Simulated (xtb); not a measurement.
**GFN2-xTB run of CH5AlFGaO (SMILES [OH][Al]([GaH2])[CH2]F)**

What is the energy change on altering one bond length of CH5AlFGaO at GFN2-xTB? 

Program for the calculation: xtb 6.7.1.

18 further runs of the same task are left out: 18 set aside as unsound or not needed.

**1. Starting point**

CH5AlFGaO: 10 atoms, total charge 0, spin state singlet. As SMILES, `[OH][Al]([GaH2])[CH2]F`. Geometry: a GFN2-xTB relaxation, a rough one for these elements and not checked as a minimum. This is one conformer, not always the lowest.

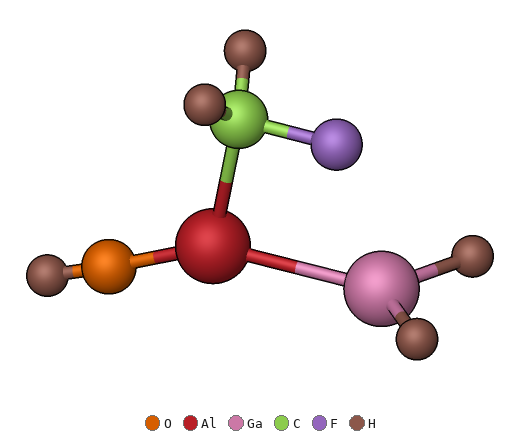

Viewed from a chosen angle; oxygen orange, aluminium red, gallium pink, carbon green, fluorine purple, hydrogen brown.

**2. Energy and gradient at GFN2-xTB**

xtb.inp

```
$chrg 0
$spin 0
$end
```

geom.xyz

```xyz
10
start
O     -2.646790     0.143780     0.056540
Al    -1.043080    -0.182470     0.035130
Ga     0.917830    -1.731770     0.052090
C      0.366970     1.365050    -0.064180
F      1.515030     0.466470    -0.033610
H     -3.564160     0.382440     0.071010
H      1.669570    -2.260850    -1.259270
H      1.744400    -2.180060     1.346770
H      0.506330     1.949330    -0.982240
H      0.533890     2.048080     0.777760
```

Launch:

```
$ xtb geom.xyz --input xtb.inp --json --grad > out.txt 2> xtb.err
```

Log (excerpt; [...] marks lines left out):

```text
* xtb version 6.7.1
[...]
          :  # basis functions                  37          :
[...]
          :  # electrons                        28          :
[...]
          :  Hamiltonian                  GFN2-xTB          :
[...]
          :  net charge                          0          :
          :  unpaired electrons                  0          :
[...]
   *** convergence criteria satisfied after 13 iterations ***
[...]
         ::                     SUMMARY                     ::
         :::::::::::::::::::::::::::::::::::::::::::::::::::::
         :: total energy             -15.788414005656 Eh    ::
         :: gradient norm              0.000782444883 Eh/a0 ::
         :: HOMO-LUMO gap              3.279627942232 eV    ::
         ::.................................................::
         :: SCC energy               -15.876558261119 Eh    ::
         :: -> isotropic ES            0.059137141418 Eh    ::
         :: -> anisotropic ES          0.002210352178 Eh    ::
         :: -> anisotropic XC         -0.000927941091 Eh    ::
         :: -> dispersion             -0.005218751792 Eh    ::
         :: repulsion energy           0.088144255463 Eh    ::
         :: add. restraining           0.000000000000 Eh    ::
         :: total charge               0.000000000000 e     ::
         :::::::::::::::::::::::::::::::::::::::::::::::::::::
[...]
        14        2.0000           -0.3643182              -9.9136 (HOMO)
        15                         -0.2437941              -6.6340 (LUMO)
[...]
     #   Z          covCN         q      C6AA      α(0)
     1   8 O        1.542    -0.469    22.313     6.372
     2  13 Al       2.535     0.370    94.940    19.980
     3  31 Ga       3.125     0.111   215.932    32.954
     4   6 C        3.440    -0.054    24.370     7.499
     5   9 F        1.276    -0.169    10.908     3.903
     6   1 H        0.807     0.313     0.682     1.297
     7   1 H        0.888    -0.115     6.146     3.880
     8   1 H        0.889    -0.113     6.075     3.858
     9   1 H        0.924     0.063     2.165     2.301
    10   1 H        0.924     0.063     2.164     2.300
[...]
     #   Z sym  total        # sym  WBO       # sym  WBO       # sym  WBO
 ---------------------------------------------------------------------------
     1   8 O    2.303 --     2 Al   1.387     6 H    0.855
     2  13 Al   3.312 --     1 O    1.387     4 C    0.780     3 Ga   0.721
                             7 H    0.135     8 H    0.134
     3  31 Ga   2.786 --     8 H    0.755     7 H    0.755     2 Al   0.721
                             5 F    0.423
     4   6 C    3.600 --    10 H    0.948     9 H    0.947     5 F    0.805
                             2 Al   0.780
     5   9 F    1.299 --     4 C    0.805     3 Ga   0.423
     6   1 H    0.897 --     1 O    0.855
     7   1 H    0.984 --     3 Ga   0.755     2 Al   0.135
     8   1 H    0.985 --     3 Ga   0.755     2 Al   0.134
     9   1 H    0.996 --     4 C    0.947
    10   1 H    0.996 --     4 C    0.948
[...]
molecular dipole:
                 x           y           z       tot (Debye)
 q only:       -1.437       0.756       0.006
   full:       -1.378       0.788       0.006       4.035
molecular quadrupole (traceless):
[...]
          | TOTAL ENERGY              -15.788414005656 Eh   |
          | GRADIENT NORM               0.000782444883 Eh/α |
          | HOMO-LUMO GAP               3.279627942232 eV   |
           -------------------------------------------------
[...]
```

Standard error:

```text
normal termination of xtb
```

It took 0.05 s on 1 thread of Intel Xeon Platinum 8259CL at 2.50GHz (Skylake/Cascade Lake), shared host.

**3. The distorted shape at the same level**

.CHRG

```
0
```

.UHF

```
0
```

in.coord

```
$coord angs
    -3.3080390     0.5024080    -0.9791940  O
    -1.7043290     0.1761580    -1.0006040  Al
     0.2565810    -1.3731420    -0.9836440  Ga
    -0.2942790     1.7236780    -1.0999140  C
     0.8537810     0.8250980    -1.0693440  F
    -4.2254090     0.7410680    -0.9647240  H
     1.0083210    -1.9022220    -2.2950040  H
     1.7444000    -2.1800600     1.3467700  H
    -0.1549190     2.3079580    -2.0179740  H
    -0.1273590     2.4067080    -0.2579740  H
$end
```

Launch:

```
$ xtb --json --grad --gfn 2 -- in.coord > xtb.out 2> xtb.err
```

Log (excerpt; [...] marks lines left out):

```text
* xtb version 6.7.1
[...]
          :  # basis functions                  37          :
[...]
          :  # electrons                        28          :
[...]
          :  Hamiltonian                  GFN2-xTB          :
[...]
          :  net charge                          0          :
          :  unpaired electrons                  0          :
[...]
   *** convergence criteria satisfied after 16 iterations ***
[...]
         ::                     SUMMARY                     ::
         :::::::::::::::::::::::::::::::::::::::::::::::::::::
         :: total energy             -15.724617831480 Eh    ::
         :: gradient norm              0.050185326638 Eh/a0 ::
         :: HOMO-LUMO gap              1.247720660911 eV    ::
         ::.................................................::
         :: SCC energy               -15.809899949890 Eh    ::
         :: -> isotropic ES            0.064502877710 Eh    ::
         :: -> anisotropic ES          0.004794045115 Eh    ::
         :: -> anisotropic XC          0.000573226456 Eh    ::
         :: -> dispersion             -0.005713219951 Eh    ::
         :: repulsion energy           0.085282118410 Eh    ::
         :: add. restraining           0.000000000000 Eh    ::
         :: total charge              -0.000000000000 e     ::
         :::::::::::::::::::::::::::::::::::::::::::::::::::::
[...]
        14        2.0000           -0.3370722              -9.1722 (HOMO)
        15                         -0.2912193              -7.9245 (LUMO)
[...]
     #   Z          covCN         q      C6AA      α(0)
     1   8 O        1.542    -0.465    22.242     6.362
     2  13 Al       2.535     0.379    94.736    19.958
     3  31 Ga       2.237     0.229   212.931    32.724
     4   6 C        3.440    -0.051    24.312     7.490
     5   9 F        1.276    -0.171    10.929     3.906
     6   1 H        0.807     0.318     0.668     1.284
     7   1 H        0.888    -0.109     5.919     3.808
     8   1 H        0.000    -0.273    45.617    12.350
     9   1 H        0.924     0.070     2.082     2.257
    10   1 H        0.924     0.072     2.059     2.244
[...]
          | TOTAL ENERGY              -15.724617831480 Eh   |
          | GRADIENT NORM               0.050185326638 Eh/α |
          | HOMO-LUMO GAP               1.247720660911 eV   |
           -------------------------------------------------
[...]
```

Standard error:

```text
normal termination of xtb
```

It took 0.05 s on 1 thread of Intel Xeon Platinum 8259CL at 2.50GHz (Skylake/Cascade Lake), shared host.

**4. Results**

Level: GFN2-xTB.

| quantity | value |
| --- | --- |
| first shape: total energy | -15.78841 Eh |
| first shape: dipole moment | 4.04 D |
| first shape: HOMO energy | -9.91 eV |
| first shape: LUMO energy | -6.63 eV |
| first shape: HOMO–LUMO gap | 3.28 eV |
| first shape: dispersion energy | -13.70 kJ/mol |
| first shape: largest force on an atom | 0.020 eV/Å |
| first shape: mean polarisability (D4 model) | 84.3 bohr³ |
| distorted shape: total energy | -15.72462 Eh |
| distorted shape: dipole moment | 7.16 D |
| distorted shape: HOMO energy | -9.17 eV |
| distorted shape: LUMO energy | -7.92 eV |
| distorted shape: HOMO–LUMO gap | 1.25 eV |
| distorted shape: dispersion energy | -15.00 kJ/mol |
| distorted shape: largest force on an atom | 1.821 eV/Å |
| distorted shape: mean polarisability (D4 model) | 92.4 bohr³ |
| energy change with the Ga3–H8 bond stretched from 1.600 to 2.880 Å | 1.736 eV |

**Reading.** With the Ga3–H8 bond stretched from 1.600 to 2.880 Å the energy rises by 1.74 eV (40 kcal/mol). Mulliken charges (first shape) run from -0.47 on O1 to +0.37 on Al2. Mulliken charges (distorted shape) run from -0.47 on O1 to +0.38 on Al2.
